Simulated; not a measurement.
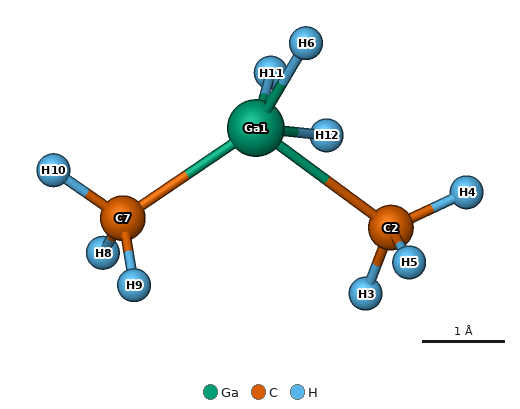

Fig. 1: The starting structure (ball-and-stick view, seen at a tilt; atoms are numbered from 1 in the order of the input). Sticks mark near contacts. Bond lengths as drawn: C–Ga 1.98 to 2.23 Å, C–H 1.09 Å and Ga–H 1.56 to 1.79 Å.

**Molecular dynamics, with input and output: C2H9Ga (part 1 of 3)**

System: C2H9Ga.
Method: RHF/def2-SVP.

It belongs to a series of runs on one base structure; here: dynamics from the highest image of the converged band. Figures and captions count atoms from 1; the log counts them from 0 in places.

## Output
```
Engine: dft, aarch64-unknown-linux-gnu
Functional definition: HF
  exchange = exact_x
  correlation = 0
1163 factors; integrals over basis functions are off by at most 3.5e-4 eV
mean field evaluation 1: about -54523.5604 eV, gradient 3.0e1 eV
mean field evaluation 2: about -54523.6007 eV, gradient 3.0e1 eV
mean field evaluation 4: about -54526.2333 eV, gradient 3.0e0 eV
mean field evaluation 8: about -54526.2660 eV, gradient 2.0e-4 eV
mean field -54526.26598748 eV, -2003.8033158094 hartree, gradient 6.7e-6 eV, S^2 0.000000; 0 other end points of the search recorded, 0 dependent functions left out
the calculation of the forces begins
reference -54526.26598748 eV, -2003.8033158094 hartree; 26, 26 occupied and 79, 79 virtual orbitals, 1163 factors
md step     0: t =     0.00 fs  T =   300.0 K  F+E_penalty+E_count = -54526.26598748 eV  E_kin = 0.387780 eV  conserved = -54525.87820748 eV  (32 SCF iters)
these checks for a lower state are left out or cut short: starts, cluster_reference, orbital_swaps, neighbouring_geometries, increment
1163 factors; integrals over basis functions are off by at most 3.5e-4 eV
mean field evaluation 16: about -54526.2610 eV, gradient 6.7e-4 eV
mean field -54526.26095212 eV, -2003.8031307633 hartree, gradient 1.6e-5 eV, S^2 0.000000; 0 other end points of the search recorded, 0 dependent functions left out
the calculation of the forces begins
reference -54526.26095212 eV, -2003.8031307633 hartree; 26, 26 occupied and 79, 79 virtual orbitals, 1163 factors
md step     1: t =     0.50 fs  T =   296.2 K  F+E_penalty+E_count = -54526.26095212 eV  E_kin = 0.382805 eV  conserved = -54525.87814677 eV  (32 SCF iters)
[... from here on the SCF iterations and repeated set-up lines of each step are left out, up to the last step ...]
md step     2: t =     1.00 fs  T =   285.3 K  F+E_penalty+E_count = -54526.24676429 eV  E_kin = 0.368789 eV  conserved = -54525.87797550 eV  (32 SCF iters)
md step     3: t =     1.50 fs  T =   269.5 K  F+E_penalty+E_count = -54526.22610511 eV  E_kin = 0.348362 eV  conserved = -54525.87774324 eV  (32 SCF iters)
md step     4: t =     2.00 fs  T =   251.5 K  F+E_penalty+E_count = -54526.20259509 eV  E_kin = 0.325072 eV  conserved = -54525.87752290 eV  (32 SCF iters)
md step     5: t =     2.50 fs  T =   233.9 K  F+E_penalty+E_count = -54526.17967013 eV  E_kin = 0.302291 eV  conserved = -54525.87737918 eV  (32 SCF iters)
md step     6: t =     3.00 fs  T =   218.4 K  F+E_penalty+E_count = -54526.15959094 eV  E_kin = 0.282252 eV  conserved = -54525.87733854 eV  (32 SCF iters)
md step     7: t =     3.50 fs  T =   205.5 K  F+E_penalty+E_count = -54526.14303804 eV  E_kin = 0.265660 eV  conserved = -54525.87737849 eV  (32 SCF iters)
md step     8: t =     4.00 fs  T =   194.9 K  F+E_penalty+E_count = -54526.12943537 eV  E_kin = 0.251989 eV  conserved = -54525.87744686 eV  (32 SCF iters)
md step     9: t =     4.50 fs  T =   185.9 K  F+E_penalty+E_count = -54526.11774369 eV  E_kin = 0.240253 eV  conserved = -54525.87749032 eV  (32 SCF iters)
md step    10: t =     5.00 fs  T =   177.8 K  F+E_penalty+E_count = -54526.10728620 eV  E_kin = 0.229810 eV  conserved = -54525.87747663 eV  (32 SCF iters)
md step    11: t =     5.50 fs  T =   170.9 K  F+E_penalty+E_count = -54526.09826044 eV  E_kin = 0.220858 eV  conserved = -54525.87740197 eV  (32 SCF iters)
md step    12: t =     6.00 fs  T =   166.0 K  F+E_penalty+E_count = -54526.09182434 eV  E_kin = 0.214542 eV  conserved = -54525.87728210 eV  (32 SCF iters)
md step    13: t =     6.50 fs  T =   164.6 K  F+E_penalty+E_count = -54526.08985641 eV  E_kin = 0.212714 eV  conserved = -54525.87714213 eV  (32 SCF iters)
md step    14: t =     7.00 fs  T =   168.3 K  F+E_penalty+E_count = -54526.09456382 eV  E_kin = 0.217559 eV  conserved = -54525.87700493 eV  (32 SCF iters)
md step    15: t =     7.50 fs  T =   178.9 K  F+E_penalty+E_count = -54526.10812138 eV  E_kin = 0.231239 eV  conserved = -54525.87688198 eV  (32 SCF iters)
md step    16: t =     8.00 fs  T =   197.8 K  F+E_penalty+E_count = -54526.13249242 eV  E_kin = 0.255725 eV  conserved = -54525.87676696 eV  (32 SCF iters)
md step    17: t =     8.50 fs  T =   226.6 K  F+E_penalty+E_count = -54526.16954356 eV  E_kin = 0.292912 eV  conserved = -54525.87663133 eV  (32 SCF iters)
md step    18: t =     9.00 fs  T =   267.0 K  F+E_penalty+E_count = -54526.22151445 eV  E_kin = 0.345085 eV  conserved = -54525.87642920 eV  (31 SCF iters)
md step    19: t =     9.50 fs  T =   321.6 K  F+E_penalty+E_count = -54526.29178527 eV  E_kin = 0.415673 eV  conserved = -54525.87611231 eV  (31 SCF iters)
md step    20: t =    10.00 fs  T =   394.6 K  F+E_penalty+E_count = -54526.38569485 eV  E_kin = 0.510026 eV  conserved = -54525.87566849 eV  (33 SCF iters)
md step    21: t =    10.50 fs  T =   491.8 K  F+E_penalty+E_count = -54526.51083232 eV  E_kin = 0.635642 eV  conserved = -54525.87519068 eV  (31 SCF iters)
md step    22: t =    11.00 fs  T =   619.5 K  F+E_penalty+E_count = -54526.67578321 eV  E_kin = 0.800808 eV  conserved = -54525.87497505 eV  (31 SCF iters)
md step    23: t =    11.50 fs  T =   781.6 K  F+E_penalty+E_count = -54526.88589137 eV  E_kin = 1.010263 eV  conserved = -54525.87562885 eV  (31 SCF iters)
md step    24: t =    12.00 fs  T =   972.0 K  F+E_penalty+E_count = -54527.13457322 eV  E_kin = 1.256465 eV  conserved = -54525.87810820 eV  (30 SCF iters)
md step    25: t =    12.50 fs  T =  1165.5 K  F+E_penalty+E_count = -54527.38997232 eV  E_kin = 1.506468 eV  conserved = -54525.88350395 eV  (30 SCF iters)
md step    26: t =    13.00 fs  T =  1306.7 K  F+E_penalty+E_count = -54527.58115242 eV  E_kin = 1.689073 eV  conserved = -54525.89207981 eV  (29 SCF iters)
md step    27: t =    13.50 fs  T =  1314.9 K  F+E_penalty+E_count = -54527.60023628 eV  E_kin = 1.699637 eV  conserved = -54525.90059915 eV  (30 SCF iters)
md step    28: t =    14.00 fs  T =  1130.3 K  F+E_penalty+E_count = -54527.36003857 eV  E_kin = 1.461050 eV  conserved = -54525.89898828 eV  (29 SCF iters)
md step    29: t =    14.50 fs  T =   821.3 K  F+E_penalty+E_count = -54526.93971313 eV  E_kin = 1.061646 eV  conserved = -54525.87806690 eV  (29 SCF iters)
md step    30: t =    15.00 fs  T =   633.6 K  F+E_penalty+E_count = -54526.67612887 eV  E_kin = 0.819035 eV  conserved = -54525.85709424 eV  (30 SCF iters)
md step    31: t =    15.50 fs  T =   771.4 K  F+E_penalty+E_count = -54526.86539609 eV  E_kin = 0.997100 eV  conserved = -54525.86829592 eV  (31 SCF iters)
md step    32: t =    16.00 fs  T =  1128.6 K  F+E_penalty+E_count = -54527.35221971 eV  E_kin = 1.458833 eV  conserved = -54525.89338664 eV  (30 SCF iters)
md step    33: t =    16.50 fs  T =  1435.7 K  F+E_penalty+E_count = -54527.75755811 eV  E_kin = 1.855761 eV  conserved = -54525.90179729 eV  (30 SCF iters)
md step    34: t =    17.00 fs  T =  1554.4 K  F+E_penalty+E_count = -54527.90505781 eV  E_kin = 2.009208 eV  conserved = -54525.89584982 eV  (30 SCF iters)
md step    35: t =    17.50 fs  T =  1508.8 K  F+E_penalty+E_count = -54527.83756373 eV  E_kin = 1.950333 eV  conserved = -54525.88723121 eV  (31 SCF iters)
md step    36: t =    18.00 fs  T =  1377.2 K  F+E_penalty+E_count = -54527.66120776 eV  E_kin = 1.780143 eV  conserved = -54525.88106429 eV  (31 SCF iters)
md step    37: t =    18.50 fs  T =  1224.4 K  F+E_penalty+E_count = -54527.46031971 eV  E_kin = 1.582608 eV  conserved = -54525.87771144 eV  (31 SCF iters)
md step    38: t =    19.00 fs  T =  1088.5 K  F+E_penalty+E_count = -54527.28319178 eV  E_kin = 1.406955 eV  conserved = -54525.87623675 eV  (32 SCF iters)
md step    39: t =    19.50 fs  T =   987.2 K  F+E_penalty+E_count = -54527.15187081 eV  E_kin = 1.276105 eV  conserved = -54525.87576605 eV  (32 SCF iters)
md step    40: t =    20.00 fs  T =   926.8 K  F+E_penalty+E_count = -54527.07374267 eV  E_kin = 1.198012 eV  conserved = -54525.87573093 eV  (32 SCF iters)
md step    41: t =    20.50 fs  T =   908.1 K  F+E_penalty+E_count = -54527.04960136 eV  E_kin = 1.173780 eV  conserved = -54525.87582154 eV  (32 SCF iters)
md step    42: t =    21.00 fs  T =   930.1 K  F+E_penalty+E_count = -54527.07820666 eV  E_kin = 1.202295 eV  conserved = -54525.87591151 eV  (33 SCF iters)
md step    43: t =    21.50 fs  T =   991.9 K  F+E_penalty+E_count = -54527.15817298 eV  E_kin = 1.282162 eV  conserved = -54525.87601078 eV  (32 SCF iters)
md step    44: t =    22.00 fs  T =  1092.0 K  F+E_penalty+E_count = -54527.28781118 eV  E_kin = 1.411569 eV  conserved = -54525.87624235 eV  (31 SCF iters)
md step    45: t =    22.50 fs  T =  1227.3 K  F+E_penalty+E_count = -54527.46328884 eV  E_kin = 1.586456 eV  conserved = -54525.87683280 eV  (30 SCF iters)
md step    46: t =    23.00 fs  T =  1390.4 K  F+E_penalty+E_count = -54527.67530206 eV  E_kin = 1.797181 eV  conserved = -54525.87812068 eV  (30 SCF iters)
md step    47: t =    23.50 fs  T =  1565.6 K  F+E_penalty+E_count = -54527.90425393 eV  E_kin = 2.023673 eV  conserved = -54525.88058091 eV  (30 SCF iters)
md step    48: t =    24.00 fs  T =  1724.6 K  F+E_penalty+E_count = -54528.11394923 eV  E_kin = 2.229194 eV  conserved = -54525.88475475 eV  (30 SCF iters)
md step    49: t =    24.50 fs  T =  1821.8 K  F+E_penalty+E_count = -54528.24561706 eV  E_kin = 2.354901 eV  conserved = -54525.89071602 eV  (29 SCF iters)
md step    50: t =    25.00 fs  T =  1798.7 K  F+E_penalty+E_count = -54528.22137949 eV  E_kin = 2.324962 eV  conserved = -54525.89641731 eV  (29 SCF iters)
md step    51: t =    25.50 fs  T =  1613.5 K  F+E_penalty+E_count = -54527.98109766 eV  E_kin = 2.085558 eV  conserved = -54525.89553986 eV  (30 SCF iters)
md step    52: t =    26.00 fs  T =  1309.8 K  F+E_penalty+E_count = -54527.57451137 eV  E_kin = 1.693110 eV  conserved = -54525.88140167 eV  (29 SCF iters)
md step    53: t =    26.50 fs  T =  1060.8 K  F+E_penalty+E_count = -54527.23451411 eV  E_kin = 1.371216 eV  conserved = -54525.86329842 eV  (30 SCF iters)
md step    54: t =    27.00 fs  T =  1050.6 K  F+E_penalty+E_count = -54527.22272604 eV  E_kin = 1.358063 eV  conserved = -54525.86466339 eV  (32 SCF iters)
md step    55: t =    27.50 fs  T =  1267.3 K  F+E_penalty+E_count = -54527.52094065 eV  E_kin = 1.638135 eV  conserved = -54525.88280573 eV  (30 SCF iters)
md step    56: t =    28.00 fs  T =  1523.8 K  F+E_penalty+E_count = -54527.86414484 eV  E_kin = 1.969618 eV  conserved = -54525.89452637 eV  (31 SCF iters)
md step    57: t =    28.50 fs  T =  1668.7 K  F+E_penalty+E_count = -54528.05102659 eV  E_kin = 2.157014 eV  conserved = -54525.89401294 eV  (30 SCF iters)
md step    58: t =    29.00 fs  T =  1675.2 K  F+E_penalty+E_count = -54528.05379143 eV  E_kin = 2.165327 eV  conserved = -54525.88846487 eV  (31 SCF iters)
md step    59: t =    29.50 fs  T =  1585.9 K  F+E_penalty+E_count = -54527.93317430 eV  E_kin = 2.049875 eV  conserved = -54525.88329952 eV  (31 SCF iters)
md step    60: t =    30.00 fs  T =  1452.2 K  F+E_penalty+E_count = -54527.75704193 eV  E_kin = 1.877115 eV  conserved = -54525.87992689 eV  (30 SCF iters)
md step    61: t =    30.50 fs  T =  1311.4 K  F+E_penalty+E_count = -54527.57306874 eV  E_kin = 1.695059 eV  conserved = -54525.87800994 eV  (31 SCF iters)
md step    62: t =    31.00 fs  T =  1185.8 K  F+E_penalty+E_count = -54527.40975864 eV  E_kin = 1.532827 eV  conserved = -54525.87693214 eV  (30 SCF iters)
md step    63: t =    31.50 fs  T =  1089.0 K  F+E_penalty+E_count = -54527.28389669 eV  E_kin = 1.407640 eV  conserved = -54525.87625703 eV  (30 SCF iters)
md step    64: t =    32.00 fs  T =  1029.4 K  F+E_penalty+E_count = -54527.20642035 eV  E_kin = 1.330649 eV  conserved = -54525.87577113 eV  (31 SCF iters)
md step    65: t =    32.50 fs  T =  1013.4 K  F+E_penalty+E_count = -54527.18534735 eV  E_kin = 1.309914 eV  conserved = -54525.87543367 eV  (31 SCF iters)
md step    66: t =    33.00 fs  T =  1045.1 K  F+E_penalty+E_count = -54527.22625927 eV  E_kin = 1.350950 eV  conserved = -54525.87530959 eV  (32 SCF iters)
md step    67: t =    33.50 fs  T =  1126.1 K  F+E_penalty+E_count = -54527.33114291 eV  E_kin = 1.455587 eV  conserved = -54525.87555635 eV  (31 SCF iters)
md step    68: t =    34.00 fs  T =  1253.0 K  F+E_penalty+E_count = -54527.49603291 eV  E_kin = 1.619622 eV  conserved = -54525.87641112 eV  (31 SCF iters)
md step    69: t =    34.50 fs  T =  1415.2 K  F+E_penalty+E_count = -54527.70756763 eV  E_kin = 1.829338 eV  conserved = -54525.87822991 eV  (31 SCF iters)
md step    70: t =    35.00 fs  T =  1591.1 K  F+E_penalty+E_count = -54527.93812229 eV  E_kin = 2.056623 eV  conserved = -54525.88149961 eV  (31 SCF iters)
md step    71: t =    35.50 fs  T =  1743.1 K  F+E_penalty+E_count = -54528.13981409 eV  E_kin = 2.253186 eV  conserved = -54525.88662785 eV  (30 SCF iters)
md step    72: t =    36.00 fs  T =  1816.8 K  F+E_penalty+E_count = -54528.24148048 eV  E_kin = 2.348456 eV  conserved = -54525.89302416 eV  (29 SCF iters)
md step    73: t =    36.50 fs  T =  1753.2 K  F+E_penalty+E_count = -54528.16324217 eV  E_kin = 2.266189 eV  conserved = -54525.89705320 eV  (30 SCF iters)
md step    74: t =    37.00 fs  T =  1535.3 K  F+E_penalty+E_count = -54527.87576089 eV  E_kin = 1.984469 eV  conserved = -54525.89129189 eV  (31 SCF iters)
md step    75: t =    37.50 fs  T =  1258.6 K  F+E_penalty+E_count = -54527.50043706 eV  E_kin = 1.626802 eV  conserved = -54525.87363507 eV  (31 SCF iters)
md step    76: t =    38.00 fs  T =  1120.9 K  F+E_penalty+E_count = -54527.31060369 eV  E_kin = 1.448837 eV  conserved = -54525.86176712 eV  (31 SCF iters)
md step    77: t =    38.50 fs  T =  1240.1 K  F+E_penalty+E_count = -54527.47525134 eV  E_kin = 1.602947 eV  conserved = -54525.87230403 eV  (31 SCF iters)
md step    78: t =    39.00 fs  T =  1512.7 K  F+E_penalty+E_count = -54527.84503018 eV  E_kin = 1.955289 eV  conserved = -54525.88974079 eV  (31 SCF iters)
md step    79: t =    39.50 fs  T =  1744.5 K  F+E_penalty+E_count = -54528.15092372 eV  E_kin = 2.254963 eV  conserved = -54525.89596035 eV  (31 SCF iters)
md step    80: t =    40.00 fs  T =  1835.3 K  F+E_penalty+E_count = -54528.26479381 eV  E_kin = 2.372246 eV  conserved = -54525.89254826 eV  (31 SCF iters)
md step    81: t =    40.50 fs  T =  1794.2 K  F+E_penalty+E_count = -54528.20593249 eV  E_kin = 2.319152 eV  conserved = -54525.88678008 eV  (31 SCF iters)
md step    82: t =    41.00 fs  T =  1672.3 K  F+E_penalty+E_count = -54528.04386037 eV  E_kin = 2.161670 eV  conserved = -54525.88218989 eV  (30 SCF iters)
md step    83: t =    41.50 fs  T =  1517.6 K  F+E_penalty+E_count = -54527.84088073 eV  E_kin = 1.961641 eV  conserved = -54525.87923998 eV  (31 SCF iters)
md step    84: t =    42.00 fs  T =  1363.2 K  F+E_penalty+E_count = -54527.63951490 eV  E_kin = 1.762080 eV  conserved = -54525.87743522 eV  (31 SCF iters)
md step    85: t =    42.50 fs  T =  1230.5 K  F+E_penalty+E_count = -54527.46687843 eV  E_kin = 1.590588 eV  conserved = -54525.87629034 eV  (32 SCF iters)
md step    86: t =    43.00 fs  T =  1133.5 K  F+E_penalty+E_count = -54527.34068165 eV  E_kin = 1.465140 eV  conserved = -54525.87554128 eV  (31 SCF iters)
md step    87: t =    43.50 fs  T =  1081.2 K  F+E_penalty+E_count = -54527.27270526 eV  E_kin = 1.397607 eV  conserved = -54525.87509776 eV  (31 SCF iters)
md step    88: t =    44.00 fs  T =  1079.2 K  F+E_penalty+E_count = -54527.26996690 eV  E_kin = 1.395013 eV  conserved = -54525.87495376 eV  (31 SCF iters)
md step    89: t =    44.50 fs  T =  1129.2 K  F+E_penalty+E_count = -54527.33472329 eV  E_kin = 1.459590 eV  conserved = -54525.87513345 eV  (30 SCF iters)
md step    90: t =    45.00 fs  T =  1228.8 K  F+E_penalty+E_count = -54527.46406455 eV  E_kin = 1.588371 eV  conserved = -54525.87569326 eV  (31 SCF iters)
md step    91: t =    45.50 fs  T =  1371.1 K  F+E_penalty+E_count = -54527.64908728 eV  E_kin = 1.772316 eV  conserved = -54525.87677169 eV  (31 SCF iters)
md step    92: t =    46.00 fs  T =  1542.9 K  F+E_penalty+E_count = -54527.87297910 eV  E_kin = 1.994321 eV  conserved = -54525.87865837 eV  (31 SCF iters)
md step    93: t =    46.50 fs  T =  1721.6 K  F+E_penalty+E_count = -54528.10715406 eV  E_kin = 2.225331 eV  conserved = -54525.88182304 eV  (31 SCF iters)
md step    94: t =    47.00 fs  T =  1871.2 K  F+E_penalty+E_count = -54528.30545524 eV  E_kin = 2.418743 eV  conserved = -54525.88671187 eV  (30 SCF iters)
md step    95: t =    47.50 fs  T =  1939.9 K  F+E_penalty+E_count = -54528.40037284 eV  E_kin = 2.507527 eV  conserved = -54525.89284558 eV  (31 SCF iters)
md step    96: t =    48.00 fs  T =  1871.3 K  F+E_penalty+E_count = -54528.31561647 eV  E_kin = 2.418810 eV  conserved = -54525.89680689 eV  (31 SCF iters)
md step    97: t =    48.50 fs  T =  1648.3 K  F+E_penalty+E_count = -54528.02194885 eV  E_kin = 2.130557 eV  conserved = -54525.89139177 eV  (31 SCF iters)
md step    98: t =    49.00 fs  T =  1362.1 K  F+E_penalty+E_count = -54527.63483599 eV  E_kin = 1.760654 eV  conserved = -54525.87418166 eV  (31 SCF iters)
md step    99: t =    49.50 fs  T =  1206.5 K  F+E_penalty+E_count = -54527.42140507 eV  E_kin = 1.559479 eV  conserved = -54525.86192608 eV  (30 SCF iters)
md step   100: t =    50.00 fs  T =  1303.6 K  F+E_penalty+E_count = -54527.55656093 eV  E_kin = 1.685008 eV  conserved = -54525.87155329 eV  (31 SCF iters)
md step   101: t =    50.50 fs  T =  1559.2 K  F+E_penalty+E_count = -54527.90431907 eV  E_kin = 2.015456 eV  conserved = -54525.88886325 eV  (31 SCF iters)
md step   102: t =    51.00 fs  T =  1782.4 K  F+E_penalty+E_count = -54528.19951999 eV  E_kin = 2.303985 eV  conserved = -54525.89553515 eV  (31 SCF iters)
md step   103: t =    51.50 fs  T =  1869.9 K  F+E_penalty+E_count = -54528.30943368 eV  E_kin = 2.417034 eV  conserved = -54525.89239955 eV  (31 SCF iters)
md step   104: t =    52.00 fs  T =  1828.7 K  F+E_penalty+E_count = -54528.25030334 eV  E_kin = 2.363714 eV  conserved = -54525.88658983 eV  (30 SCF iters)
md step   105: t =    52.50 fs  T =  1710.5 K  F+E_penalty+E_count = -54528.09286583 eV  E_kin = 2.211034 eV  conserved = -54525.88183213 eV  (30 SCF iters)
md step   106: t =    53.00 fs  T =  1565.6 K  F+E_penalty+E_count = -54527.90242634 eV  E_kin = 2.023651 eV  conserved = -54525.87877549 eV  (32 SCF iters)
md step   107: t =    53.50 fs  T =  1428.5 K  F+E_penalty+E_count = -54527.72351285 eV  E_kin = 1.846495 eV  conserved = -54525.87701823 eV  (31 SCF iters)
md step   108: t =    54.00 fs  T =  1320.4 K  F+E_penalty+E_count = -54527.58280502 eV  E_kin = 1.706733 eV  conserved = -54525.87607153 eV  (32 SCF iters)
md step   109: t =    54.50 fs  T =  1252.9 K  F+E_penalty+E_count = -54527.49515698 eV  E_kin = 1.619561 eV  conserved = -54525.87559567 eV  (32 SCF iters)
md step   110: t =    55.00 fs  T =  1232.2 K  F+E_penalty+E_count = -54527.46819934 eV  E_kin = 1.592795 eV  conserved = -54525.87540458 eV  (32 SCF iters)
md step   111: t =    55.50 fs  T =  1260.6 K  F+E_penalty+E_count = -54527.50494865 eV  E_kin = 1.629505 eV  conserved = -54525.87544344 eV  (32 SCF iters)
md step   112: t =    56.00 fs  T =  1337.5 K  F+E_penalty+E_count = -54527.60458436 eV  E_kin = 1.728807 eV  conserved = -54525.87577710 eV  (32 SCF iters)
md step   113: t =    56.50 fs  T =  1458.2 K  F+E_penalty+E_count = -54527.76149995 eV  E_kin = 1.884903 eV  conserved = -54525.87659675 eV  (32 SCF iters)
md step   114: t =    57.00 fs  T =  1612.5 K  F+E_penalty+E_count = -54527.96259109 eV  E_kin = 2.084362 eV  conserved = -54525.87822872 eV  (30 SCF iters)
```

Run time: the run behind this (12 atoms in its input) needed 3.6 min of wall time on 2 threads of Arm Neoverse V2, with a peak memory of 0.21 GiB. Command: `dft run input.yaml --threads 2 --pin off --max-ram 3072MiB --backend cpu --events-out ev --progress --plain --runs-dir out`. The host was shared, so the time is rough. The program was a development build.
